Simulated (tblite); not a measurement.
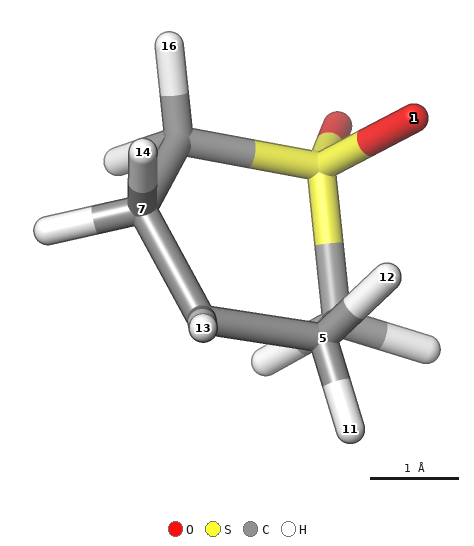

Figure 1. The starting structure (stick view, seen at a tilt; atoms are numbered from 1 in the order of the input).

**Geometry relaxation, with input and output: C5H9O2S (part 1 of 2)**

- system: C5H9O2S, multiplicity 2, SMILES O=S1(=O)CC[CH]CC1
- method: GFN2-xTB geometry optimisation, gas phase (tblite 0.8.0)

It belongs to a series of runs on one base structure; here: H removed from sp3 C.

### The input
```
{"job": {"kind": "relax", "xc": "GFN2-xTB", "basis": "xTB"}, "charge": 0, "multiplicity": 2}
O     -0.260300    -0.779400     2.124200
S     -0.315500    -1.290800     0.693400
O     -0.686000    -2.738300     0.633000
C     -1.560400    -0.272900    -0.099800
C     -0.982300     1.108400     0.165500
C      0.233100     1.407100    -0.626900
C      1.375600     0.483700    -0.567700
C      1.161700    -0.927500    -0.192900
H     -1.562700    -0.527200    -1.165100
H     -2.550700    -0.395000     0.403100
H     -1.800200     1.811800    -0.100600
H     -0.811300     1.143700     1.265400
H      0.601500     2.420000    -0.300500
H      2.160400     0.930000     0.097800
H      1.848100     0.485300    -1.577600
H      2.026600    -1.317900     0.378700
H      1.115400    -1.528900    -1.139800
```

The first line tells a small driver script what to run in tblite; the rest is the geometry in Å.

Run as:
```bash
OMP_NUM_THREADS=1 python <driver script> task.json out
```

### The program's output
```
step      E/eV     max force
  0    -722.44829    5.381
  1    -722.97847    1.375
  2    -723.04834    0.986
  3    -723.13605    0.581
  4    -723.16669    0.462
  5    -723.19852    0.513
  6    -723.22182    0.425
  7    -723.24193    0.395
  8    -723.25521    0.305
  9    -723.26366    0.242
 10    -723.27003    0.242
 11    -723.27703    0.249
 12    -723.28536    0.226
 13    -723.29247    0.190
 14    -723.29741    0.136
 15    -723.30031    0.113
 16    -723.30265    0.097
 17    -723.30504    0.103
 18    -723.30716    0.106
 19    -723.30896    0.104
 20    -723.31064    0.086
 21    -723.31235    0.100
 22    -723.31407    0.107
 23    -723.31587    0.112
 24    -723.31807    0.140
 25    -723.32150    0.172
 26    -723.32722    0.275
 27    -723.33555    0.369
 28    -723.34610    0.299
 29    -723.36206    0.262
 30    -723.37089    0.260
 31    -723.38039    0.259
 32    -723.38895    0.308
 33    -723.39997    0.505
 34    -723.41210    0.287
 35    -723.42547    0.203
 36    -723.43140    0.197
 37    -723.43922    0.179
 38    -723.44429    0.279
 39    -723.44808    0.391
 40    -723.45501    0.170
 41    -723.45988    0.141
 42    -723.46264    0.177
 43    -723.46458    0.110
 44    -723.46697    0.123
 45    -723.46845    0.121
 46    -723.46987    0.090
 47    -723.47081    0.085
 48    -723.47175    0.061
 49    -723.47255    0.063
 50    -723.47313    0.050
 51    -723.47341    0.036
 52    -723.47355    0.028
 53    -723.47369    0.029
 54    -723.47392    0.039
 55    -723.47426    0.051
 56    -723.47468    0.054
 57    -723.47506    0.058
 58    -723.47537    0.051
 59    -723.47567    0.042
 60    -723.47604    0.050
 61    -723.47651    0.047
 62    -723.47703    0.047
 63    -723.47747    0.051
 64    -723.47783    0.047
 65    -723.47813    0.043
 66    -723.47842    0.045
 67    -723.47866    0.041
 68    -723.47889    0.044
 69    -723.47913    0.044
 70    -723.47939    0.035
 71    -723.47961    0.036
 72    -723.47984    0.035
 73    -723.48011    0.034
 74    -723.48041    0.051
 75    -723.48070    0.039
 76    -723.48088    0.046
 77    -723.48103    0.030
 78    -723.48117    0.028
 79    -723.48141    0.033
 80    -723.48159    0.036
 81    -723.48175    0.037
 82    -723.48188    0.033
 83    -723.48201    0.031
 84    -723.48212    0.025
 85    -723.48220    0.037
 86    -723.48229    0.026
 87    -723.48241    0.032
 88    -723.48256    0.043
 89    -723.48277    0.047
 90    -723.48297    0.045
 91    -723.48312    0.028
 92    -723.48323    0.019
 93    -723.48333    0.021
 94    -723.48343    0.023
 95    -723.48349    0.020
 96    -723.48354    0.022
 97    -723.48359    0.013
 98    -723.48362    0.033
 99    -723.48366    0.018
100    -723.48369    0.006
```

### Trajectory as extended XYZ (Å, eV, eV/Å), 13 of the 101 frames kept, from step=0 to step=100
```
17
Properties=species:S:1:pos:R:3:forces:R:3 step=0 energy=-722.44829
O    -0.2603   -0.7794    2.1242    0.3420  -0.9400  -3.1700
S    -0.3155   -1.2908    0.6934   -2.0900  -2.1030   4.4900
O    -0.6860   -2.7383    0.6330    1.0500   2.5120  -0.3930
C    -1.5604   -0.2729   -0.0998   -0.1880  -0.0170  -0.0490
C    -0.9823    1.1084    0.1655   -1.4860   0.0980  -0.5620
C     0.2331    1.4071   -0.6269    0.2620   1.5920   2.1460
C     1.3756    0.4837   -0.5677    1.4980   1.1010  -0.7070
C     1.1617   -0.9275   -0.1929    1.1810  -2.0760  -1.1450
H    -1.5627   -0.5272   -1.1651   -0.2770   0.0210   0.3370
H    -2.5507   -0.3950    0.4031    0.8760  -0.1350  -0.5620
H    -1.8002    1.8118   -0.1006    0.5640   0.1500   0.3180
H    -0.8113    1.1437    1.2654    0.0770   0.2030  -0.4510
H     0.6015    2.4200   -0.3005   -0.5420  -0.5590  -1.1100
H     2.1604    0.9300    0.0978   -0.4650  -0.1700  -0.2910
H     1.8481    0.4853   -1.5776    0.0350   0.1220   0.3630
H     2.0266   -1.3179    0.3787   -0.5820   0.0970  -0.1420
H     1.1154   -1.5289   -1.1398   -0.2560   0.1030   0.9280
17
Properties=species:S:1:pos:R:3:forces:R:3 step=8 energy=-723.25521
O    -0.1802   -0.8249    2.0895    0.0680   0.0490   0.1440
S    -0.3229   -1.3138    0.7476   -0.2380  -0.0320  -0.1880
O    -0.6347   -2.7110    0.5906    0.0320   0.1050  -0.0500
C    -1.5495   -0.2690   -0.1051    0.0110   0.0080   0.0900
C    -1.0322    1.1397    0.1670   -0.1200  -0.1320   0.0990
C     0.2758    1.4476   -0.4559   -0.1650  -0.1310  -0.0150
C     1.4185    0.4964   -0.5548    0.0020   0.0450   0.0250
C     1.1773   -0.9784   -0.2218   -0.0210   0.0450   0.0490
H    -1.5857   -0.5662   -1.1541    0.1540   0.1400   0.1630
H    -2.5246   -0.4503    0.3505    0.1540   0.0670  -0.0150
H    -1.7767    1.9033   -0.0917    0.1120  -0.1000  -0.0790
H    -0.8958    1.1904    1.2632   -0.1440   0.0100  -0.0180
H     0.5359    2.4966   -0.4654    0.0590  -0.0980  -0.1650
H     2.2057    0.8925    0.1020    0.0440  -0.1060   0.0650
H     1.8496    0.5528   -1.5650   -0.0390   0.0210  -0.0030
H     1.9868   -1.3743    0.3840    0.0630  -0.0510  -0.0370
H     1.0456   -1.6192   -1.0904    0.0280   0.1590  -0.0640
17
Properties=species:S:1:pos:R:3:forces:R:3 step=17 energy=-723.30504
O    -0.1439   -0.8495    2.1059    0.0010  -0.0510  -0.0570
S    -0.3141   -1.3120    0.7545   -0.0230  -0.0070  -0.0080
O    -0.6387   -2.6997    0.5585   -0.0250  -0.0040   0.0630
C    -1.5369   -0.2591   -0.0737    0.0350   0.0020   0.0060
C    -1.0443    1.1518    0.2017   -0.0490  -0.0570   0.0090
C     0.2775    1.4262   -0.4024   -0.0800  -0.0360  -0.0540
C     1.4253    0.4915   -0.5211   -0.0400   0.0170   0.0490
C     1.1803   -0.9843   -0.2273   -0.0620   0.0070   0.0390
H    -1.5176   -0.5274   -1.1271   -0.0330   0.0120   0.0550
H    -2.5163   -0.4580    0.3564    0.0680   0.0190  -0.0360
H    -1.7664    1.8997   -0.1436    0.0260  -0.0380   0.0180
H    -0.9911    1.2322    1.3010    0.0300   0.0620  -0.0340
H     0.5069    2.4535   -0.6232    0.0180   0.0800  -0.0310
H     2.2246    0.8525    0.1406    0.0240   0.0300   0.0660
H     1.8334    0.5851   -1.5372    0.0580  -0.0090   0.0060
H     1.9894   -1.4178    0.3539    0.0420  -0.0380  -0.0820
H     1.0248   -1.5727   -1.1267    0.0090   0.0090  -0.0100
17
Properties=species:S:1:pos:R:3:forces:R:3 step=25 energy=-723.32150
O    -0.1182   -0.8731    2.1159   -0.0030  -0.0790  -0.0350
S    -0.3076   -1.3373    0.7682   -0.0230   0.1590  -0.0610
O    -0.6684   -2.7182    0.5743    0.1020   0.1280   0.0420
C    -1.5183   -0.2630   -0.0522   -0.0600   0.0790  -0.0390
C    -1.0416    1.1600    0.1979   -0.0730  -0.0500   0.0130
C     0.2673    1.4293   -0.4376   -0.0800  -0.1230   0.0350
C     1.4239    0.4968   -0.4861   -0.0240   0.0060   0.0130
C     1.1731   -0.9887   -0.2337   -0.0270  -0.0330  -0.0410
H    -1.5116   -0.5146   -1.1098    0.0190  -0.0680   0.0440
H    -2.5020   -0.4613    0.3650    0.0350   0.0140   0.0530
H    -1.7827    1.8843   -0.1586    0.0450  -0.0350  -0.0260
H    -0.9831    1.2906    1.2915    0.0710  -0.0620  -0.0210
H     0.4811    2.4495   -0.7045    0.0460   0.0320  -0.0310
H     2.1876    0.8539    0.2196   -0.0260   0.0000   0.1110
H     1.8872    0.5962   -1.4760    0.0920   0.0160  -0.0190
H     2.0114   -1.4603    0.2710    0.0140   0.0360   0.0670
H     0.9949   -1.5321   -1.1547   -0.1090  -0.0210  -0.1040
17
Properties=species:S:1:pos:R:3:forces:R:3 step=33 energy=-723.39997
O    -0.0071   -0.8991    2.1276    0.1380   0.1200  -0.0100
S    -0.2582   -1.3301    0.7809   -0.2230   0.0320   0.0540
O    -0.6596   -2.6960    0.5940    0.1020  -0.2010  -0.0170
C    -1.5016   -0.2735    0.0125   -0.1900   0.2280  -0.1210
C    -1.0265    1.1678    0.1503   -0.0290  -0.0490  -0.0670
C     0.2441    1.3754   -0.5908   -0.0570   0.5020   0.0160
C     1.4300    0.5095   -0.3852   -0.0300   0.0920  -0.0120
C     1.1357   -0.9759   -0.3222   -0.0600  -0.1560   0.0190
H    -1.5314   -0.5808   -1.0312   -0.0800  -0.0220   0.0590
H    -2.4682   -0.4557    0.4744    0.0490   0.0180   0.0710
H    -1.8006    1.8587   -0.2149    0.1980  -0.1120   0.0930
H    -0.8741    1.3678    1.2271   -0.0550  -0.0730  -0.1340
H     0.4333    2.3823   -0.9567   -0.0220  -0.3180   0.0190
H     1.9281    0.8034    0.5516   -0.0250  -0.0630   0.0930
H     2.1546    0.6869   -1.1833    0.0580   0.0670  -0.0560
H     1.9920   -1.5351    0.0226    0.1980  -0.1450   0.1150
H     0.8023   -1.3936   -1.2668    0.0290   0.0790  -0.1190
17
Properties=species:S:1:pos:R:3:forces:R:3 step=42 energy=-723.46264
O     0.1036   -0.8580    2.0732    0.0160   0.0580   0.0100
S    -0.2329   -1.3322    0.7587   -0.0270   0.0520   0.0390
O    -0.6095   -2.7148    0.6362   -0.0120   0.0360  -0.0610
C    -1.5201   -0.2716    0.0368   -0.0090   0.0600  -0.0240
C    -1.0109    1.1683    0.1127   -0.0070  -0.0140   0.0240
C     0.2648    1.3705   -0.6153   -0.0470  -0.1480   0.0850
C     1.4370    0.5223   -0.2907   -0.0310  -0.0010   0.0370
C     1.1271   -0.9678   -0.3876   -0.0410  -0.0060  -0.0070
H    -1.6295   -0.6275   -0.9843   -0.0970   0.0450   0.0210
H    -2.4493   -0.4017    0.5874    0.0720  -0.0400  -0.0210
H    -1.7755    1.8587   -0.2538    0.0300  -0.0410   0.0100
H    -0.8552    1.3717    1.1839   -0.0200   0.0050  -0.0090
H     0.4049    2.2643   -1.1924    0.0030   0.0260  -0.0490
H     1.7374    0.7004    0.7535    0.0530   0.0150  -0.0320
H     2.2765    0.7681   -0.9447    0.0210   0.0200   0.0600
H     1.9698   -1.5944   -0.1162    0.0640   0.0110   0.0140
H     0.7549   -1.2442   -1.3671    0.0310  -0.0780  -0.0970
17
Properties=species:S:1:pos:R:3:forces:R:3 step=50 energy=-723.47313
O     0.1161   -0.8311    2.0485   -0.0100  -0.0090  -0.0030
S    -0.2295   -1.3203    0.7413   -0.0170  -0.0110   0.0070
O    -0.6154   -2.7007    0.6302   -0.0050  -0.0260  -0.0180
C    -1.5309   -0.2659    0.0372   -0.0060   0.0340  -0.0030
C    -1.0169    1.1700    0.1195   -0.0020   0.0100   0.0110
C     0.2660    1.3601   -0.5972   -0.0080  -0.0440   0.0000
C     1.4417    0.5172   -0.2744    0.0120   0.0350   0.0140
C     1.1392   -0.9741   -0.4009    0.0140   0.0300  -0.0120
H    -1.6850   -0.6030   -0.9840    0.0080  -0.0030   0.0120
H    -2.4399   -0.4118    0.6154    0.0350  -0.0010   0.0100
H    -1.7731    1.8614   -0.2592    0.0130  -0.0020   0.0030
H    -0.8748    1.3745    1.1911    0.0090   0.0040   0.0020
H     0.3906    2.2178   -1.2321    0.0030   0.0010  -0.0160
H     1.7410    0.6780    0.7734   -0.0390  -0.0110  -0.0300
H     2.2894    0.7860   -0.9087   -0.0110  -0.0080  -0.0040
H     1.9855   -1.5941   -0.1191   -0.0070   0.0050   0.0230
H     0.7889   -1.2519   -1.3909    0.0120  -0.0030   0.0020
```

Time and hardware: the GFN2-xTB geometry optimisation behind this (17 atoms in its input) needed 0.56 s on one thread of Arm Neoverse V2, with a peak memory of 0.18 GiB. The host was shared with other jobs, which can slow a run.
